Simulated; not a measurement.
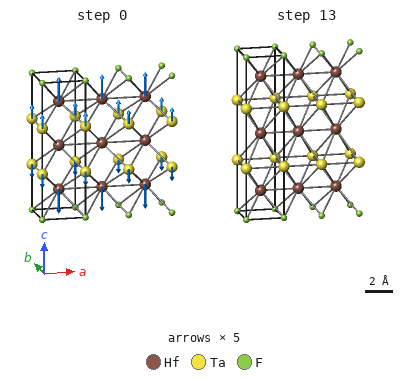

The structure of crystalline Hf3Ta2F (a generated structure, set up in P4/mmm) (coarse preliminary run) before (left) and after (right) a relaxation, at one scale. The blue arrows give the displacements (the part carried along by the change of the cell is left out), 5 times their true length.

A ball-and-stick model of the cell of the calculation, repeated 3 × 1 × 1 with one cell outlined, seen slightly off an axis.

Theory: DFT PBE, scalar-relativistic, plane waves, PAW.

The input:
```yaml
crystal:
  lattice:
    - [3.40817838, 0.0, 0.0]
    - [0.0, 3.40817838, 0.0]
    - [0.0, 0.0, 10.79204352]
  atoms:
    - { symbol: Hf, position: [0.5, 0.5, 0.17872] }
    - { symbol: Hf, position: [0.5, 0.5, 0.5] }
    - { symbol: Hf, position: [0.5, 0.5, 0.82128] }
    - { symbol: Ta, position: [0.0, 0.0, 0.333442] }
    - { symbol: Ta, position: [0.0, 0.0, 0.666558] }
    - { symbol: F, position: [0.0, 0.0, 0.0] }
basis:
  ecutwfc: 420
kpoints:
  mp_grid: { grid: [6, 6, 2] }
hamiltonian:
  xc: pbe
scf:
  occupations: { method: gaussian, width: 0.1 }
  lower_state_search: "off"
output:
  forces: true
  stress: true
  eigenvalues: true
relax:
  adjacent_minimum: "off"
  f_tol: 0.04
  max_steps: 70
  cell: { stress_tol: 0.4 }
```

Launched with:
```bash
dft run input.yaml --threads 1 --pin off --max-ram 2560MiB --backend cpu --events-out ev --progress --plain --runs-dir out
```

**Summarise the run.**

Over 9 accepted moves (13 points after the start) the energy falls by 0.698 eV per cell of the calculation. The largest force component goes from 0.14 to 0.0057 eV/Å. The pressure goes from −7.00 to −0.07 GPa. The line search rejected the trial steps at points 7, 11 of the run, counted from 0. The SCF was repeated twice at an unchanged geometry on a basis and grid sized afresh for the cell, which shifted the energy by 46.6 meV per cell of the calculation at most. The largest moves relative to the cell, 0.39 Å, are those of Hf1 and Hf3. Hf3 goes along +c. By element the largest moves are Hf 0.39 Å, Ta 0.23 Å. F stays in place. The drawn cell changes as follows: a = b 3.408 → 2.968 Å (−12.9 %), c 10.792 → 12.800 Å (+18.6 %); the volume changes by −10.0 %. Near-neighbour distances that change, for instance: Hf1–Hf2 3.467 → 4.502 Å, Hf1–Hf1 3.408 → 2.968 Å, Ta4–Ta4 3.408 → 2.968 Å, Hf1–F6 3.087 → 2.830 Å. The space group stays P4/mmm (No. 123).

Run time: the PBE cell relaxation behind this (6 atoms in its input) took 3.2 min (wall time) on one thread of Arm Neoverse V1, with a peak memory of 0.47 GiB. The host was shared with other jobs. The program was a development build.
